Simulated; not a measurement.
**CuW4S8: single-point calculation (part 1 of 2)**

System: CuW4S8 (slab, 13 atoms in the cell).
Method: DFT PBE+D3(BJ), scalar-relativistic, plane waves, PAW, PAW set soft_1, spin-polarised.

Figures and captions count atoms from 1; the log counts them from 0 in places.

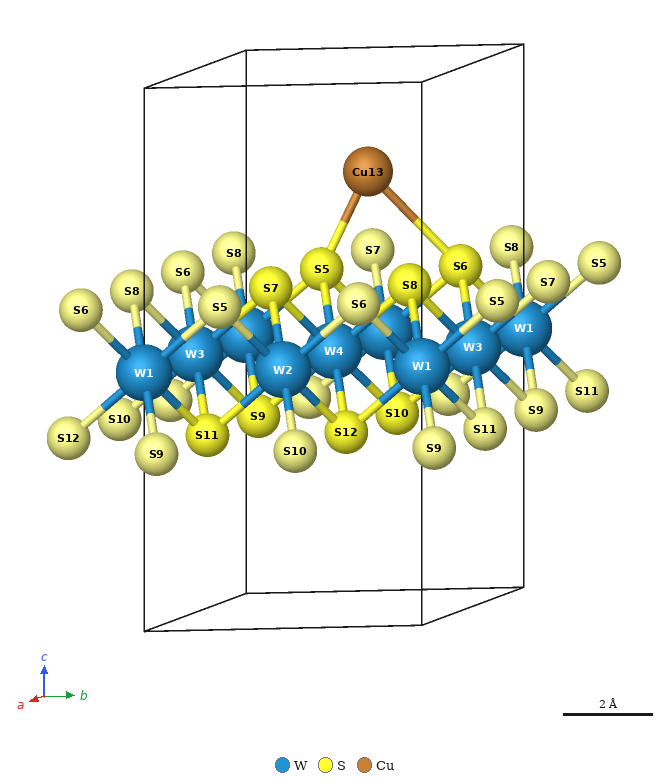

*The structure as given in the input (ball-and-stick view of the cell of the calculation, with the vacuum cut short, seen slightly off an axis; neighbours outside the cell are drawn fainter; atoms are numbered from 1 in the order of the input). An atom can appear more than once, as a periodic image.*

**Input file**
```yaml
crystal:
  lattice:
    - [6.3373523164, 0.0, 0.0]
    - [-3.1686761582, 5.4883080987, 0.0]
    - [0.0, 0.0, 20.2857339269]
  atoms:
    - { symbol: W, position: [0.0, 0.0, 0.2757044425] }
    - { symbol: W, position: [0.0, 0.5, 0.2757044425] }
    - { symbol: W, position: [0.5, 0.0, 0.2757044425] }
    - { symbol: W, position: [0.5, 0.5, 0.2757044425] }
    - { symbol: S, position: [0.1666666667, 0.3333333333, 0.3542259774] }
    - { symbol: S, position: [0.1666666667, 0.8333333333, 0.3542259774] }
    - { symbol: S, position: [0.6666666667, 0.3333333333, 0.3542259774] }
    - { symbol: S, position: [0.6666666667, 0.8333333333, 0.3542259774] }
    - { symbol: S, position: [0.3333333333, 0.1666666667, 0.1971829077] }
    - { symbol: S, position: [0.3333333333, 0.6666666667, 0.1971829077] }
    - { symbol: S, position: [0.8333333333, 0.1666666667, 0.1971829077] }
    - { symbol: S, position: [0.8333333333, 0.6666666667, 0.1971829077] }
    - { symbol: Cu, position: [0.1666666667, 0.5, 0.4626765766], spin: 1.0 }
basis:
  ecutwfc: 420
kpoints:
  mp_grid: { grid: [6, 6, 1] }
hamiltonian:
  xc: pbe
  pseudopotentials: { kind: paw, paw: { folder: soft_1 } }
  dispersion: d3bj
scf:
  occupations: { method: gaussian, width: 0.1 }
output:
  forces: true
  eigenvalues: true
  populations: true
  write_density: true
  write_potential: true
  elf: true
  volumetric_format: npy
magnetization:
  spin_polarized: true
efield:
  axis: 3
  dipole_correction: true
  ramp_width: 0.04
```

Machine: 2 threads of Intel Xeon @ 2.50GHz (Skylake/Cascade Lake), 32 GiB of memory available, shared host.

Command:
```bash
dft run input.yaml --threads 2 --pin off --max-ram 6144MiB --backend cpu --events-out ev --progress --plain --runs-dir out
```

**Output**
```
Engine: dft, x86_64-unknown-linux-gnu
Pseudopotentials: kind: paw
Pseudopotential: W, paw, valence charge 14, recommended cutoff 420 eV (normal), [file]
Pseudopotential: S, paw, valence charge 6, recommended cutoff 420 eV (normal), [file]
Pseudopotential: Cu, paw, valence charge 19, recommended cutoff 420 eV (normal), [file]
Functional definition: PBE
  parameter kappa = 0.804
  parameter beta = 0.06672455060314922
  exchange = pbe_x(kappa = kappa, mu = beta*pi^2/3)
  correlation = pbe_c(beta = beta)
Crystal: 13 atoms, lattice volume = 705.565 Å³
Basis set: ecut = 420 eV, 13795 PW (Γ), exchange–correlation on 90×90×288 points (8 copies of the dense FFT grid, shifted against one another)
Bands: 75, of which v1, the nominal top of the filled ones, is band 62 counted from 1 (61 counted from 0)
Symmetry: 1 space group operations
k-points: 20 of 36 (time reversal used)
Non-local potential: W, projectors of the file, l = 0: 3, l = 1: 2, l = 2: 2, l = 3: 1
Non-local potential: S, projectors of the file, l = 0: 2, l = 1: 2, l = 2: 1
Non-local potential: Cu, projectors of the file, l = 0: 3, l = 1: 2, l = 2: 3, l = 3: 1
PAW form: soft (Blöchl's): semilocal exchange-correlation on the pseudo side does not see the compensation charge
PAW one-centre angular grid: W, 590 points (default); XC on 64 Gauss nodes
PAW one-centre angular grid: S, 110 points (default); XC on 64 Gauss nodes
PAW one-centre angular grid: Cu, 590 points (default); XC on 64 Gauss nodes
Initial density: superposition of atomic densities (neutral atoms: chi_scale 0, normalization atom)
Starting moments: Σ|m| = 1 μB on 1 of 13 sites
Initial wavefunctions: pseudopotential atomic-orbital guess
Functional: x = pbe(κ = 0.804, μ = 0.2195149727645171), c = pbe(β = 0.06672455060314922)
SCF iter   1: F=—  HF=-55399.277679 eV  |F-HF|=—  |Δ(HF+E_count)|=         —  Δρ=1.59e-1 (↑2.95e-2 ↓1.59e-1)  dr2=3.83e2  dr2_m=2.83e1  M=4.502 μB ∫|m|=4.759 μB  β_m=1.00  ethr=3.10e-3  p=0.000 e·Å  D=2.72e-8 V/Å  ΔV_dip=-0.00 eV  dr2_dipole=5.39e1  V_vac-E_F(+/−)=4.99/4.99 eV  ⟨swp⟩=9.5  Hψ=15627  notcnv=0
efield: sawtooth ramp at fractional position 0.8099 (placed from the atoms, in the widest stretch of the axis that holds none; the zero of the levels goes with the place), width 0.0400; the density the first Hamiltonian is built on has a dipole p = 0.000 e·Å; the dipole correction subtracts the counter field D = 2.72e-8 V/Å, which shifts the + side's vacuum level by -0.00 eV against the − side's; the planar-averaged density in the ramp window peaks in size at 4.0e-6 e/Å³
preconditioner: auto → LDOS  [metal: Δε(μ)=0.004 eV  Ē_g=7.793 eV  σ=0.100 eV  W_gap=0.02  n_scr=96 (ndim 8)  ℏωp=12.7 eV  f_vac=0.624  D(μ)=8.44/eV (n_scr^D=38)]
spin=Collinear: LDOS preconditioning applied to the charge; magnetization (m = ρ↑ − ρ↓) channel mixes plain (no charge-response kernel on spin).
SCF iter   2: F=—  HF=-55384.752408 eV  |F-HF|=—  |Δ(HF+E_count)|=    1.45e1  Δρ=8.26e-2 (↑8.26e-2 ↓3.95e-2)  dr2=1.42e2  dr2_m=5.68e0  M=3.212 μB ∫|m|=3.476 μB  β_m=0.30  ethr=3.10e-3  p=0.125 e·Å  D=3.21e-2 V/Å  ΔV_dip=-0.65 eV  dr2_dipole=1.99e1  V_vac-E_F(+/−)=4.37/5.02 eV  ⟨swp⟩=3.5  Hψ=6557  notcnv=0  defer=145  κ⁻¹=1.0e0(r=1)
SCF iter   3: F=—  HF=-55385.815284 eV  |F-HF|=—  |Δ(HF+E_count)|=    1.06e0  Δρ=8.21e-2 (↑6.41e-2 ↓8.21e-2)  dr2=4.13e0  dr2_m=3.41e1  M=0.498 μB ∫|m|=0.802 μB  β_m=0.30  ethr=3.10e-3  p=0.340 e·Å  D=8.72e-2 V/Å  ΔV_dip=-1.77 eV  dr2_dipole=8.97e-1  V_vac-E_F(+/−)=3.26/5.03 eV  ⟨swp⟩=3.7  Hψ=6800  notcnv=0  defer=191  κ⁻¹=1.2e-2(r=2)
SCF iter   4: F=—  HF=-55389.568518 eV  |F-HF|=—  |Δ(HF+E_count)|=    3.75e0  Δρ=6.07e-2 (↑4.37e-2 ↓6.07e-2)  dr2=3.15e0  dr2_m=1.74e1  M=0.481 μB ∫|m|=0.753 μB  β_m=0.30  ethr=3.10e-3  p=0.286 e·Å  D=7.33e-2 V/Å  ΔV_dip=-1.49 eV  dr2_dipole=6.08e-1  V_vac-E_F(+/−)=3.60/5.08 eV  ⟨swp⟩=2.1  Hψ=4936  notcnv=0  defer=217  κ⁻¹=7.1e-4(r=3)
SCF iter   5: F=—  HF=-55391.729099 eV  |F-HF|=—  |Δ(HF+E_count)|=    2.16e0  Δρ=4.36e-2 (↑3.05e-2 ↓4.36e-2)  dr2=1.56e0  dr2_m=8.82e0  M=0.481 μB ∫|m|=0.658 μB  β_m=0.30  ethr=2.56e-3  p=0.217 e·Å  D=5.55e-2 V/Å  ΔV_dip=-1.13 eV  dr2_dipole=1.93e-1  V_vac-E_F(+/−)=3.98/5.10 eV  ⟨swp⟩=2.3  Hψ=4380  notcnv=0  defer=219  κ⁻¹=3.0e-5(r=4)
SCF iter   6: F=—  HF=-55392.428776 eV  |F-HF|=—  |Δ(HF+E_count)|=   7.00e-1  Δρ=2.99e-2 (↑2.30e-2 ↓2.99e-2)  dr2=7.26e-1  dr2_m=4.47e0  M=0.461 μB ∫|m|=0.593 μB  β_m=0.30  ethr=1.27e-3  p=0.194 e·Å  D=4.99e-2 V/Å  ΔV_dip=-1.01 eV  dr2_dipole=1.28e-1  V_vac-E_F(+/−)=4.02/5.04 eV  ⟨swp⟩=2.0  Hψ=5070  notcnv=0  defer=236  κ⁻¹=3.0e-5(r=5)
SCF iter   7: F=—  HF=-55392.915557 eV  |F-HF|=—  |Δ(HF+E_count)|=   4.87e-1  Δρ=1.89e-2 (↑1.89e-2 ↓1.85e-2)  dr2=3.17e-2  dr2_m=2.26e0  M=0.438 μB ∫|m|=0.508 μB  β_m=0.45  ethr=5.90e-4  p=0.141 e·Å  D=3.62e-2 V/Å  ΔV_dip=-0.73 eV  dr2_dipole=7.30e-4  V_vac-E_F(+/−)=4.22/4.96 eV  ⟨swp⟩=2.0  Hψ=3591  notcnv=0  defer=236
Mixer restart at iter 7: flushing history
spin-set hold released at iteration 7 (site moments contracting): the magnetisation degrees of freedom join the quasi-Newton model from the next iteration; the mixer history was flushed
SCF iter   8: F=—  HF=-55393.145816 eV  |F-HF|=—  |Δ(HF+E_count)|=   2.30e-1  Δρ=1.11e-2 (↑1.06e-2 ↓1.11e-2)  dr2=1.88e-2  dr2_m=7.57e-1  M=0.373 μB ∫|m|=0.427 μB  β_m=0.52  ethr=2.58e-5  p=0.147 e·Å  D=3.78e-2 V/Å  ΔV_dip=-0.77 eV  dr2_dipole=1.61e-3  V_vac-E_F(+/−)=4.20/4.96 eV  ⟨swp⟩=2.3  Hψ=5927  notcnv=0  defer=236
density mixer auto → msr1: a metal under ldos (density of states about μ 0.90 of a free-electron gas's, 96 screened modes)
SCF iter   9: F=—  HF=-55393.234301 eV  |F-HF|=—  |Δ(HF+E_count)|=   8.85e-2  Δρ=1.75e-3 (↑1.35e-3 ↓1.75e-3)  dr2=4.52e-2  dr2_m=8.23e-4  M=0.240 μB ∫|m|=0.268 μB  β_m=0.53  ethr=1.53e-5  p=0.171 e·Å  D=4.39e-2 V/Å  ΔV_dip=-0.89 eV  dr2_dipole=3.58e-3  V_vac-E_F(+/−)=4.07/4.96 eV  ⟨swp⟩=2.6  Hψ=5628  notcnv=0  defer=236
SCF iter  10: F=—  HF=-55393.238703 eV  |F-HF|=—  |Δ(HF+E_count)|=   4.40e-3  Δρ=7.83e-4 (↑7.83e-4 ↓6.18e-4)  dr2=1.05e-2  dr2_m=4.59e-4  M=0.212 μB ∫|m|=0.238 μB  β_m=0.61  ethr=1.53e-5  p=0.172 e·Å  D=4.42e-2 V/Å  ΔV_dip=-0.90 eV  dr2_dipole=1.95e-3  V_vac-E_F(+/−)=4.07/4.97 eV  ⟨swp⟩=3.0  Hψ=5789  notcnv=0  defer=236
SCF iter  11: F=—  HF=-55393.244098 eV  |F-HF|=—  |Δ(HF+E_count)|=   5.40e-3  Δρ=2.28e-4 (↑2.28e-4 ↓1.87e-4)  dr2=1.51e-3  dr2_m=1.85e-4  M=0.168 μB ∫|m|=0.188 μB  β_m=0.80  ethr=8.52e-6  p=0.183 e·Å  D=4.69e-2 V/Å  ΔV_dip=-0.95 eV  dr2_dipole=6.64e-4  V_vac-E_F(+/−)=4.02/4.97 eV  ⟨swp⟩=2.0  Hψ=5461  notcnv=0  defer=236
SCF iter  12: F=—  HF=-55393.246155 eV  |F-HF|=—  |Δ(HF+E_count)|=   2.06e-3  Δρ=1.10e-4 (↑1.10e-4 ↓9.95e-5)  dr2=2.45e-4  dr2_m=6.05e-5  M=0.115 μB ∫|m|=0.129 μB  β_m=0.81  ethr=1.23e-6  p=0.192 e·Å  D=4.93e-2 V/Å  ΔV_dip=-1.00 eV  dr2_dipole=7.62e-5  V_vac-E_F(+/−)=3.97/4.97 eV  ⟨swp⟩=2.7  Hψ=5417  notcnv=0  defer=236
SCF iter  13: F=—  HF=-55393.246608 eV  |F-HF|=—  |Δ(HF+E_count)|=   4.53e-4  Δρ=6.94e-5 (↑6.94e-5 ↓6.66e-5)  dr2=4.68e-5  dr2_m=2.60e-5  M=0.081 μB ∫|m|=0.091 μB  β_m=0.90  ethr=1.99e-7  p=0.195 e·Å  D=5.01e-2 V/Å  ΔV_dip=-1.02 eV  dr2_dipole=8.66e-6  V_vac-E_F(+/−)=3.96/4.97 eV  ⟨swp⟩=3.0  Hψ=5421  notcnv=0  defer=236
SCF iter  14: F=—  HF=-55393.246776 eV  |F-HF|=—  |Δ(HF+E_count)|=   1.69e-4  Δρ=3.89e-5 (↑3.89e-5 ↓3.77e-5)  dr2=1.51e-5  dr2_m=8.04e-6  M=0.046 μB ∫|m|=0.053 μB  β_m=0.93  ethr=3.81e-8  p=0.197 e·Å  D=5.06e-2 V/Å  ΔV_dip=-1.03 eV  dr2_dipole=9.39e-8  V_vac-E_F(+/−)=3.95/4.97 eV  ⟨swp⟩=3.2  Hψ=6626  notcnv=0  defer=236
SCF iter  15: F=—  HF=-55393.246850 eV  |F-HF|=—  |Δ(HF+E_count)|=   7.33e-5  Δρ=2.39e-5 (↑2.39e-5 ↓2.28e-5)  dr2=8.15e-6  dr2_m=2.43e-6  M=0.026 μB ∫|m|=0.029 μB  β_m=0.97  ethr=1.23e-8  p=0.197 e·Å  D=5.06e-2 V/Å  ΔV_dip=-1.03 eV  dr2_dipole=1.40e-6  V_vac-E_F(+/−)=3.95/4.97 eV  ⟨swp⟩=3.6  Hψ=6459  notcnv=0  defer=236
SCF iter  16: F=—  HF=-55393.246876 eV  |F-HF|=—  |Δ(HF+E_count)|=   2.61e-5  Δρ=1.77e-5 (↑1.59e-5 ↓1.77e-5)  dr2=6.60e-6  dr2_m=5.07e-7  M=0.011 μB ∫|m|=0.013 μB  β_m=0.80  ethr=6.62e-9  p=0.197 e·Å  D=5.05e-2 V/Å  ΔV_dip=-1.02 eV  dr2_dipole=1.41e-7  V_vac-E_F(+/−)=3.95/4.97 eV  ⟨swp⟩=3.4  Hψ=6285  notcnv=0  defer=236
SCF iter  17: F=—  HF=-55393.246881 eV  |F-HF|=—  |Δ(HF+E_count)|=   5.10e-6  Δρ=7.88e-6 (↑4.44e-6 ↓7.88e-6)  dr2=7.00e-7  dr2_m=9.79e-8  M=0.004 μB ∫|m|=0.004 μB  β_m=0.80  ethr=5.36e-9  p=0.197 e·Å  D=5.05e-2 V/Å  ΔV_dip=-1.02 eV  dr2_dipole=2.15e-8  V_vac-E_F(+/−)=3.95/4.97 eV  ⟨swp⟩=3.4  Hψ=5888  notcnv=0  defer=236
SCF iter  18: F=—  HF=-55393.246882 eV  |F-HF|=—  |Δ(HF+E_count)|=   7.70e-7  Δρ=2.08e-6 (↑2.08e-6 ↓1.59e-6)  dr2=4.77e-8  dr2_m=1.46e-8  M=0.001 μB ∫|m|=0.001 μB  β_m=0.79  ethr=8.13e-11  p=0.197 e·Å  D=5.05e-2 V/Å  ΔV_dip=-1.02 eV  dr2_dipole=1.14e-9  V_vac-E_F(+/−)=3.95/4.97 eV  ⟨swp⟩=23.9  Hψ=32454  notcnv=0
SCF iter  19: F=—  HF=-55393.246882 eV  |F-HF|=—  |Δ(HF+E_count)|=   1.07e-7  Δρ=1.76e-6 (↑7.76e-7 ↓1.76e-6)  dr2=3.49e-8  dr2_m=2.54e-9  M=0.000 μB ∫|m|=0.000 μB  β_m=0.76  ethr=3.88e-11  p=0.197 e·Å  D=5.05e-2 V/Å  ΔV_dip=-1.02 eV  dr2_dipole=1.17e-9  V_vac-E_F(+/−)=3.95/4.97 eV  ⟨swp⟩=11.9  Hψ=21487  notcnv=0
SCF iter  20: F=—  HF=-55393.246882 eV  |F-HF|=—  |Δ(HF+E_count)|=   1.07e-8  Δρ=3.44e-7 (↑1.66e-7 ↓3.44e-7)  dr2=1.21e-9  dr2_m=2.65e-10  M=0.000 μB ∫|m|=0.000 μB  β_m=0.88  ethr=2.83e-11  p=0.197 e·Å  D=5.05e-2 V/Å  ΔV_dip=-1.02 eV  dr2_dipole=8.26e-12  V_vac-E_F(+/−)=3.95/4.97 eV  ⟨swp⟩=10.3  Hψ=19004  notcnv=0
SCF iter  21: F=-55393.246882 eV  HF=-55393.246882 eV  |F-HF|=1.96e-10  |Δ(HF+E_count)|=   1.14e-9  Δρ=1.09e-7 (↑8.59e-8 ↓1.09e-7)  dr2=2.85e-10  dr2_m=2.14e-11  M=-0.000 μB ∫|m|=0.000 μB  ethr=1.00e-12  p=0.197 e·Å  D=5.05e-2 V/Å  ΔV_dip=-1.02 eV  dr2_dipole=9.15e-12  V_vac-E_F(+/−)=3.95/4.97 eV  ⟨swp⟩=8.8  Hψ=17250  notcnv=0
SCF 1 converged in 21 iterations: F = -55393.246882 eV  dr2 = 2.85e-10
  greatest PAW one-centre occupation: 1.000 electrons in one spin orbital (limit 2), on the Cu atom at site 12 (counted from 0), in its partial waves of l = 0
```

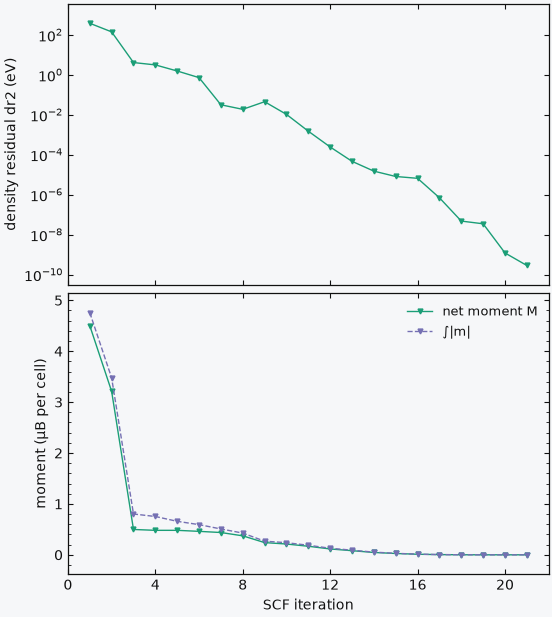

*Convergence of the self-consistent field: density residual dr2 and magnetic moment against the SCF iteration.*

The residual comes down, with one marked jump up, by a factor of about 2.5, at step 9. The net moment goes from 4.5 to 0.0 μB per cell, and ∫|m| falls to zero.
